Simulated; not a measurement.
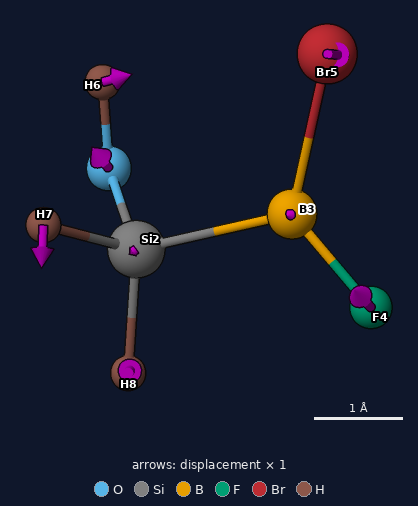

A relaxation of BSiH3OBrF (coarse preliminary run). The starting structure is drawn; purple arrows show the displacements, at their true length. The two geometries are superimposed by the best rigid fit.

The picture is a ball-and-stick view, seen at a tilt.

The start comes from a force field.

Level of theory: RKS PBE-D4/def2-SVP.

Input file:
```yaml
crystal:
  periodic: [false, false, false]
  atoms:
    - {symbol: O, position_ang: [-0.234500, -0.067800, 1.828900]}
    - {symbol: Si, position_ang: [0.545000, -0.418600, 0.367100]}
    - {symbol: B, position_ang: [-0.595000, 0.027100, -1.174100]}
    - {symbol: F, position_ang: [-0.883300, -0.997100, -2.092000]}
    - {symbol: Br, position_ang: [-1.157400, 1.904300, -1.466100]}
    - {symbol: H, position_ang: [-0.301500, 0.983000, 1.834200]}
    - {symbol: H, position_ang: [1.830600, 0.349800, 0.300900]}
    - {symbol: H, position_ang: [0.888300, -1.837700, 0.345200]}
basis:
  gaussian: {orbitals: def2-SVP}
hamiltonian: {xc: pbe, dispersion: d4}
relax: {f_tol: 0.03, max_steps: 200}
```

Launched with:
```bash
dft run in.yaml --threads 4 --pin off --events-out ev --progress --plain --max-ram 10444MiB
```

> What did the optimiser do to the structure, and how much energy did it gain?

The atom that moves furthest after the best rigid fit is Br5 (0.76 Å). By element the largest moves are Br 0.76 Å, F 0.65 Å, H 0.52 Å, O 0.45 Å, Si 0.11 Å, B 0.10 Å. Near-neighbour distances that change, for instance: B3–F4 1.405 → 1.326 Å, O1–H6 1.053 → 0.976 Å, Si2–B3 1.968 → 2.036 Å, Si2–H8 1.460 → 1.503 Å. Among the angles between lasting bonds that change: Si2–O1–H6 103.9° → 112.5°, Si2–B3–F4 117.7° → 125.6°, F4–B3–Br5 122.4° → 117.2°. Among other motions, groups turn about O1–Si2 by about 45°, Si2–B3 by about 45°. After 14 accepted moves (15 points after the start) the energy has fallen by 43.7 kJ/mol. Largest force component: 3 eV/Å at the start, 0.028 eV/Å at the end. The line search rejected the trial step at point 10 of the run, counted from 0.

Timing: the run behind this (8 atoms in its input) needed 22 s of wall time on 4 threads of Arm Neoverse V1. The host was shared, and the program was a development build.
